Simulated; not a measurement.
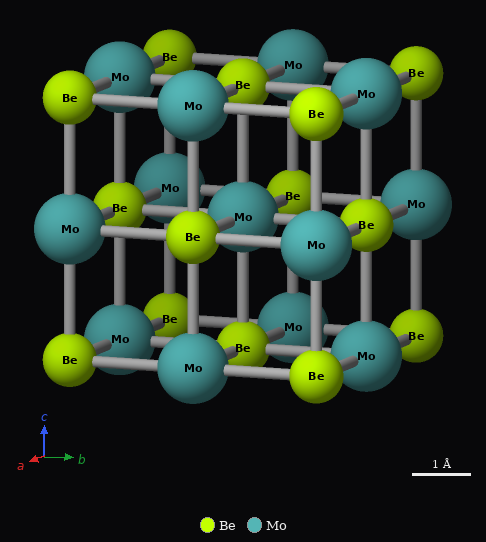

Fig. 1: The structure (ball-and-stick view of the cell 4 times as large as that of the calculation, set on its symmetry axes, seen slightly off an axis). Near neighbours in the crystal (not all of them lie inside the picture): Be has 6 Mo at 2.31 Å; Mo has 6 Be at 2.31 Å.

**Single-point calculation, with input and output: BeMo**

- system: BeMo (Fm-3m, 2 atoms in the cell)
- method: DFT, PBE, plane waves, PAW, no spin polarisation

The structure was made by swapping elements on the sites of another compound; it need not be a known phase.

### The input
```yaml
crystal:
  lattice:
    - [0.0, 2.3050061723, 2.3050061723]
    - [2.3050061723, 0.0, 2.3050061723]
    - [2.3050061723, 2.3050061723, 0.0]
  atoms:
    - { symbol: Be, position: [0.0, 0.0, 0.0] }
    - { symbol: Mo, position: [0.5, 0.5, 0.5] }
basis:
  ecutwfc: 420
kpoints:
  mp_grid: { grid: [20, 20, 20] }
hamiltonian:
  xc: pbe
scf:
  occupations: { method: gaussian, width: 0.1 }
  mixing: { algorithm: msr1, beta: 0.7 }
output:
  forces: true
  eigenvalues: true
  stress: true
```

Launch command:
```bash
dft run input.yaml --threads 1 --pin off --max-ram 2560MiB --backend cpu --events-out ev --progress --plain --runs-dir out
```

### Output
```
Engine: dft, aarch64-unknown-linux-gnu
Pseudopotentials: kind: paw
Pseudopotential: Be, paw, valence charge 2, recommended cutoff 420 eV (normal), Be.paw
Pseudopotential: Mo, paw, valence charge 14, recommended cutoff 420 eV (normal), Mo.paw
Functional definition: PBE
  parameter kappa = 0.804
  parameter beta = 0.06672455060314922
  exchange = pbe_x(kappa = kappa, mu = beta*pi^2/3)
  correlation = pbe_c(beta = beta)
Crystal: 2 atoms, lattice volume = 24.493 Å³
Basis set: ecut = 420 eV, 531 PW (Γ), exchange–correlation on 48×48×48 points (8 copies of the dense FFT grid, shifted against one another)
Bands: 12, of which v1, the nominal top of the filled ones, is band 8 counted from 1 (7 counted from 0)
Symmetry: 48 space group operations
Space group: Fm-3m (ITA 225), of the structure as read, at distance tolerance 2.9e-5 Å
k-points: 256 of 8000
Non-local potential: Be, projectors of the file, l = 0: 2, l = 1: 2, l = 2: 1
Non-local potential: Mo, projectors of the file, l = 0: 3, l = 1: 2, l = 2: 2, l = 3: 1
PAW form: soft (Blöchl's): semilocal exchange-correlation on the pseudo side does not see the compensation charge
PAW one-centre angular grid: Be, 110 points (default); XC on 64 Gauss nodes
PAW one-centre angular grid: Mo, 590 points (default); XC on 64 Gauss nodes
Initial density: superposition of atomic densities (neutral atoms: chi_scale 0, normalization atom), corrected by the library's trained network
Initial wavefunctions: pseudopotential atomic-orbital guess
Functional: x = pbe(κ = 0.804, μ = 0.2195149727645171), c = pbe(β = 0.06672455060314922)
SCF iter   1: F=—  HF=-5048.221698 eV  |F-HF|=—  |Δ(HF+E_count)|=         —  Δρ=5.90e-3  dr2=1.13e-2  ethr=1.77e-3  ⟨swp⟩=5.4  Hψ=18706  notcnv=0
preconditioner: auto → none  [metal: Δε(μ)=0.008 eV  Ē_g=6.668 eV  σ=0.100 eV  W_gap=0.05  n_scr=8 (ndim 8)  ℏωp=21.2 eV  f_vac=0.000  D(μ)=0.60/eV (n_scr^D=0)  sad-step TF]
SCF iter   2: F=—  HF=-5048.218140 eV  |F-HF|=—  |Δ(HF+E_count)|=   3.56e-3  Δρ=1.46e-3  dr2=3.06e-4  ethr=7.07e-5  ⟨swp⟩=1.9  Hψ=6591  notcnv=0
SCF iter   3: F=—  HF=-5048.218129 eV  |F-HF|=—  |Δ(HF+E_count)|=   1.03e-5  Δρ=2.65e-4  dr2=7.47e-6  ethr=1.91e-6  ⟨swp⟩=2.6  Hψ=4567  notcnv=0
SCF iter   4: F=—  HF=-5048.218140 eV  |F-HF|=—  |Δ(HF+E_count)|=   1.08e-5  Δρ=4.74e-5  dr2=3.50e-7  ethr=4.67e-8  ⟨swp⟩=2.0  Hψ=5084  notcnv=0
iter 5 did not close the SCF: its close was put off for the readings that it lacked (scf_convergence_deferred on its scf_iter line)
SCF iter   5: F=-5048.218140 eV  HF=-5048.218140 eV  |F-HF|=6.18e-11  |Δ(HF+E_count)|=   1.56e-7  Δρ=3.38e-6  dr2=7.20e-10  ethr=2.19e-9  ⟨swp⟩=2.4  Hψ=4788  notcnv=0
SCF iter   6: F=-5048.218140 eV  HF=-5048.218140 eV  |F-HF|=1.09e-11  |Δ(HF+E_count)|=  6.09e-10  Δρ=4.22e-7  dr2=2.03e-11  ethr=4.50e-12  ⟨swp⟩=1.5  Hψ=9297  notcnv=0
SCF 1 converged in 6 iterations: F = -5048.218140 eV  dr2 = 2.03e-11
  greatest PAW one-centre occupation: 0.998 electrons in one spin orbital (limit 2), on the Mo atom at site 1 (counted from 0), in its partial waves of l = 0
```

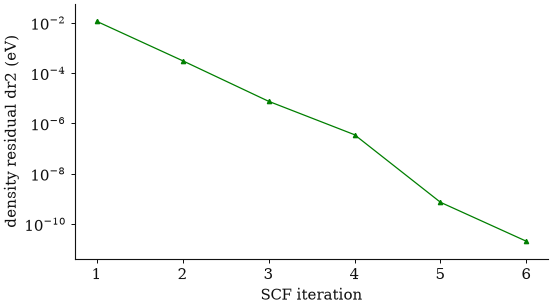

Fig. 2: Convergence of the self-consistent field: density residual dr2 against the SCF iteration. The residual falls at every step.

```
SCF converged after 6 iterations
Free energy (F): -5048.218140 eV
Harris-Foulkes:  -5048.218140 eV  (|F-HF|=1.09e-11)
Internal energy: -5048.215111 eV  (E = F + TS)
E sigma→0 (E₀):  -5048.216625 eV
Entropy (-TS):   -0.003030 eV (-1.515 meV/atom)
Fermi energy:    15.053900 eV
--- Per-component energies (eV) ---
  E_band       = -109.531919
  E_kinetic    = 460.968145
  E_local      = -1008.510814  (includes V_loc(G=0)·N_el)
  E_nonlocal   = 148.632682
  E_hartree    = 342.015235
  E_xc         = -202.814478
  E_vxc        = -249.154405  (∫ρ·V_xc dr)
  E_paw        = -3261.089563  (= ΣΔE_a)
  E_vpaw       = -145.497952  (= ΣTr[D̂ρ^β])
  E_aug_tail   = 0.000053  (compensation charges beyond the density's cutoff)
  E_ewald      = -1527.416371
  E_smearing   = -0.003030  (= −TS)
  E_closure    = -0.000000  (closes the sum)
  Σ components = -5048.218140   (vs F -5048.218140, Δ=0.00e0)
--- Forces (eV/Å), atoms counted from 1 ---
  atom   1  Be    -0.00000000     0.00000000     0.00000000
  atom   2  Mo     0.00000000     0.00000000    -0.00000000
  max |Σ_I F_I| component: 2.68e-29 eV/Å
--- Stress (GPa, compression-positive) ---
       -0.000252      -0.000000      -0.000000
       -0.000000      -0.000252      -0.000000
       -0.000000       0.000000      -0.000252
  P = ⅓ Tr σ = -0.0003 GPa (-0.003 kbar)
--- Band table (eV; the first three rows and the last of 256) ---
  k-point 0: bands = ["-45.5671", "-19.4807", "-19.4807", "-19.4807", "7.4303", "14.2633", "14.2633", "14.2633", "15.4106", "15.4106", "21.5960", "21.5960"]
  k-point 1: bands = ["-45.5662", "-19.4894", "-19.4818", "-19.4818", "7.4911", "14.1976", "14.2865", "14.2865", "15.3372", "15.3372", "21.5872", "21.7594"]
  k-point 2: bands = ["-45.5635", "-19.5149", "-19.4850", "-19.4850", "7.6697", "14.0167", "14.3238", "14.3238", "15.1784", "15.1784", "21.5530", "22.2162"]
  k-point 255: bands = ["-45.5153", "-19.7162", "-19.7162", "-19.6114", "11.1936", "12.6635", "12.6635", "13.5240", "17.5827", "18.9526", "18.9526", "20.1818"]
```

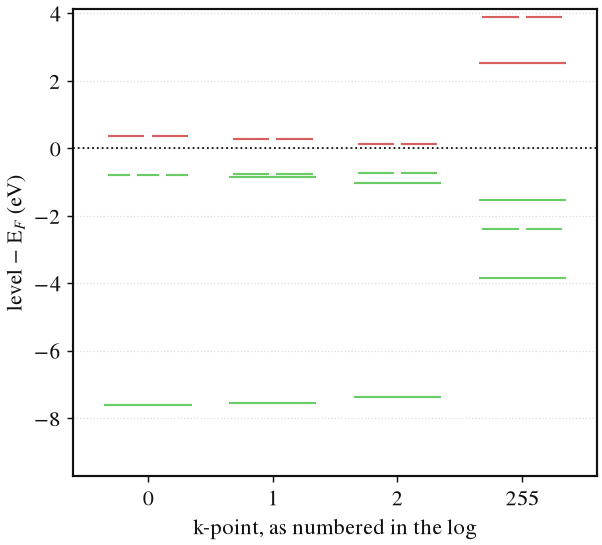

Fig. 3: Kohn–Sham levels near the Fermi level (dotted) at the few k-points that the log prints; levels within 0.02 eV of each other stand side by side. The system is metallic on the full mesh.

### Summary

```tsv
quantity	value
outcome	converged
space group (tolerance 0.01 Å)	Fm-3m (225)
electrons treated	16
free energy	−5048.2181 eV
Fermi energy	15.054 eV
gap on the k-point mesh	none (metallic)
pressure	0.00 GPa
largest force (length of the vector)	under 0.001 eV/Å
hardware	1 thread of Arm Neoverse N1, 24 GiB of memory available, shared host
wall time	6.4 s
peak memory	0.34 GiB
```

### Notes

Settings chosen away from the usual ones: scf.mixing.algorithm set to msr1; scf.mixing.beta set to 0.7.
